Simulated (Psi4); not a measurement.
# BH3Cl− (SMILES [H][B-]([H])([H])Cl): TPSSh/cc-pVTZ

Aim: the vertical ionisation energy of BH3Cl− at TPSSh/cc-pVTZ, from 2 runs. 

Program for the calculation: Psi4 1.11.

1 further run of the same task is left out (set aside as unsound or not needed).

## Step 1: The molecule

BH3Cl−: 5 atoms, total charge -1, spin state singlet. As SMILES, `[H][B-]([H])([H])Cl`. Geometry: relaxed at GFN2-xTB.

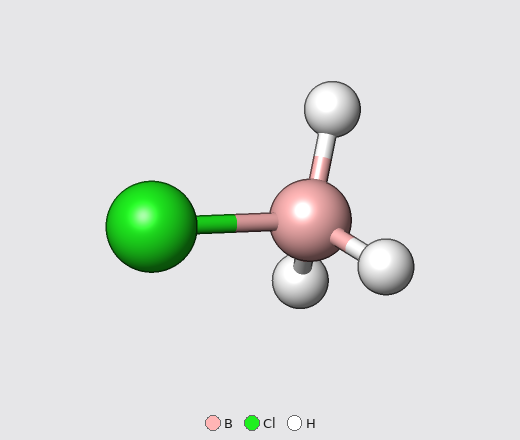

The structure, seen from a chosen angle (boron pink, chlorine green, hydrogen white).

## Step 2: Energy and forces at TPSSh/cc-pVTZ

The input, calc.inp:

```
memory 1.6 GB

molecule mol {
  -1 1
  B     -0.00241885     0.00308025    -0.31560316
  Cl     0.02570028    -0.03994881     3.22638610
  H      2.17753141     0.02150508    -0.98689057
  H     -1.10858893     1.90049756    -0.93919388
  H     -1.09222391    -1.88515299    -0.98469849
  units bohr
  symmetry c1
}

set globals {
  basis cc-pVTZ
  puream true
  e_convergence 1e-09
  d_convergence 1e-08
  scf_type pk
  dft_radial_points 99
  dft_spherical_points 590
}

e_tot, wfn = gradient('tpssh', return_wfn=True)
oeprop(wfn, 'WIBERG_LOWDIN_INDICES', 'LOWDIN_CHARGES', 'QUADRUPOLE', title='TPSSH')
print_variables()
```

On the command line:

```
$ psi4 -n 1 calc.inp calc.out
```

calc.out:

```text
[...]
  Running in c1 symmetry.
[...]
  Nuclear repulsion =   42.139721504774762
[...]
  Multiplicity = 1
[...]
  Nalpha       = 13
  Nbeta        = 13
[...]
    Number of basis functions: 106
[...]
   @RKS iter   1:  -486.73783547172798   -2.53520e-01   5.70647e-03 ADIIS/DIIS
[...]
   @RKS iter  10:  -486.97860222916387   -2.38742e-12   1.82613e-09 DIIS
[...]
    Orbital Energies [Eh]
    ---------------------
    Doubly Occupied:
       1A   -101.141564     2A     -9.123571     3A     -6.869331
       4A     -6.864676     5A     -6.864675     6A     -6.439604
       7A     -0.549749     8A     -0.263959     9A     -0.118480
      10A     -0.118350    11A     -0.110771    12A     -0.037226
      13A     -0.037144
[...]
  @RKS Final Energy:  -486.97860222916387
   => Energetics <=
    Nuclear Repulsion Energy =             42.1397215047747622
    One-Electron Energy =                -760.4224070431487235
    Two-Electron Energy =                 261.7361570262578994
    DFT Exchange-Correlation Energy =     -30.4320737170478210
    Empirical Dispersion Energy =           0.0000000000000000
    VV10 Nonlocal Energy =                  0.0000000000000000
    Total Energy =                       -486.9786022291638687
[...]
  -Total Gradient:
     Atom            X                  Y                   Z
    ------   -----------------  -----------------  -----------------
       1        0.000237296138    -0.000630241505     0.013111724599
       2       -0.000195839429     0.000323181730    -0.026423568635
       3       -0.005076347102    -0.000047729418     0.004519317685
       4        0.002424370812    -0.004115909112     0.004262370873
       5        0.002610437847     0.004470743516     0.004531241076
[...]
 Multipole Moments:
 ------------------------------------------------------------------------------------
     Multipole            Electronic (a.u.)      Nuclear  (a.u.)        Total (a.u.)
 ------------------------------------------------------------------------------------
 L = 1.  Multiply by 2.5417464519 to convert [e a0] to [Debye]
 Dipole X            :          0.0411068           -0.0314238            0.0096831
 Dipole Y            :         -0.0651740            0.0495856           -0.0155884
 Dipole Z            :          5.1051797           -3.9317361            1.1734435
 Magnitude           :                                                    1.1735870
 L = 2.  Multiply by 1.3450342976 to convert [e a0^2] to [Debye ang]
 Quadrupole XX       :        -26.5841403            7.1684138          -19.4157265
 Quadrupole XY       :          0.0110513           -0.0085184            0.0025329
[...]
```

Run time: 43 s. Hardware: 1 thread of Intel Xeon 6975P-C (Granite Rapids), shared host; peak memory 0.84 GiB.

## Step 3: Doublet neutral BH3Cl, same level

The input, run.py:

```python
import psi4

psi4.set_memory('1600 MB')
psi4.set_num_threads(1)
psi4.set_output_file('psi4.out', False)

geom = psi4.geometry("""
0 2
B     -0.00241885     0.00308025    -0.31560316
Cl     0.02570028    -0.03994881     3.22638610
H      2.17753141     0.02150508    -0.98689057
H     -1.10858893     1.90049756    -0.93919388
H     -1.09222391    -1.88515299    -0.98469849
units bohr
symmetry c1
no_reorient
no_com
""")

options = {'basis': 'cc-pVTZ', 'reference': 'uks', 'puream': True, 'e_convergence': 1e-09, 'd_convergence': 1e-08, 'scf_type': 'pk', 'dft_radial_points': 99, 'dft_spherical_points': 590, 'maxiter': 200}
psi4.set_options(options)

e_tot, wfn = psi4.gradient('tpssh', molecule=geom, return_wfn=True)
print('gradient / Eh bohr^-1')
print(e_tot.np.round(6))
print(f'energy = {wfn.energy():.10f} Eh')
```

On the command line:

```
$ python run.py
```

psi4.out:

```text
[...]
  Running in c1 symmetry.
[...]
  Nuclear repulsion =   42.139721504774755
[...]
  Multiplicity = 2
[...]
  Nalpha       = 13
  Nbeta        = 12
[...]
    Number of basis functions: 106
[...]
   @UKS iter   1:  -486.60494610413957   -1.20631e-01   5.35023e-03 ADIIS/DIIS
[...]
   @UKS iter  23:  -486.83297923949050   -5.57066e-12   2.46903e-09 DIIS
[...]
   @S^2 Observed:                7.549995849E-01
[...]
    Orbital Energies [Eh]
    ---------------------
    Alpha Occupied:
       1A   -101.453027     2A     -9.430690     3A     -7.181617
       4A     -7.173620     5A     -7.168345     6A     -6.707140
       7A     -0.844516     8A     -0.539055     9A     -0.412347
      10A     -0.383053    11A     -0.379590    12A     -0.334127
      13A     -0.299569
    Alpha Virtual:
      14A      0.035941    15A      0.086848    16A      0.108039
      17A      0.109560    18A      0.151163    19A      0.158981
      20A      0.162168    21A      0.230802    22A      0.277162
      23A      0.293655    24A      0.328870    25A      0.340241
[...]
  @UKS Final Energy:  -486.83297923949050
   => Energetics <=
    Nuclear Repulsion Energy =             42.1397215047747551
    One-Electron Energy =                -753.2755245209879149
    Two-Electron Energy =                 254.4467822458032913
    DFT Exchange-Correlation Energy =     -30.1439584690806761
    Empirical Dispersion Energy =           0.0000000000000000
    VV10 Nonlocal Energy =                  0.0000000000000000
    Total Energy =                       -486.8329792394904985
[...]
 Multipole Moments:
 ------------------------------------------------------------------------------------
     Multipole            Electronic (a.u.)      Nuclear  (a.u.)        Total (a.u.)
 ------------------------------------------------------------------------------------
 L = 1.  Multiply by 2.5417464519 to convert [e a0] to [Debye]
 Dipole X            :         -0.4859884            0.4015291           -0.0844593
 Dipole Y            :          0.7819374           -0.6268789            0.1550585
 Dipole Z            :        -50.2382603           50.3597650            0.1215046
 Magnitude           :                                                    0.2143359
[...]
  -Total Gradient:
     Atom            X                  Y                   Z
    ------   -----------------  -----------------  -----------------
       1       -0.021540725731     0.039078146461    -0.017500880164
       2        0.002032067251    -0.003721192375     0.011543592404
       3       -0.001649434307    -0.015578754120     0.000227186355
       4        0.007337404853    -0.013374067793     0.005604535637
       5        0.013820635907    -0.006404152490     0.000126882282
[...]
```

Standard output:

```text
Memory set to   1.490 GiB by Python driver.
  Threads set to 1 by Python driver.
gradient / Eh bohr^-1
[[-0.021541  0.039078 -0.017501]
 [ 0.002032 -0.003721  0.011544]
 [-0.001649 -0.015579  0.000227]
 [ 0.007337 -0.013374  0.005605]
 [ 0.013821 -0.006404  0.000127]]
energy = -486.8329792395 Eh
```

It took 1.9 min on 1 thread of Intel Xeon 6975P-C (Granite Rapids), shared host; peak memory 0.83 GiB.

## Step 4: Outcome

At TPSSh/cc-pVTZ:

```
                                                             quantity          value
                                         singlet BH3Cl−: total energy  -486.97860 Eh
                                          singlet BH3Cl−: HOMO energy       -1.01 eV
                                          singlet BH3Cl−: LUMO energy        6.98 eV
singlet BH3Cl−: HOMO–LUMO gap (to an unbound level, set by the basis)        7.99 eV
                             singlet BH3Cl−: largest force on an atom     1.359 eV/Å
                                  doublet neutral BH3Cl: total energy  -486.83298 Eh
                                 doublet neutral BH3Cl: dipole moment         0.54 D
            doublet neutral BH3Cl: HOMO energy (highest over α and β)       -7.86 eV
             doublet neutral BH3Cl: LUMO energy (lowest over α and β)       -6.92 eV
                                          doublet neutral BH3Cl: ⟨S²⟩          0.755
                      doublet neutral BH3Cl: largest force on an atom     2.465 eV/Å
                  vertical detachment energy (to the doublet neutral)       3.963 eV
```

What this shows: Removing an electron at fixed nuclei costs 3.96 eV (91 kcal/mol). The largest force (singlet BH3Cl−) is 1.36 eV/Å: the shape isn't a stationary point for this species at this level. The negative HOMO energy of the first species, 1.01 eV, lies 2.95 eV below that difference.
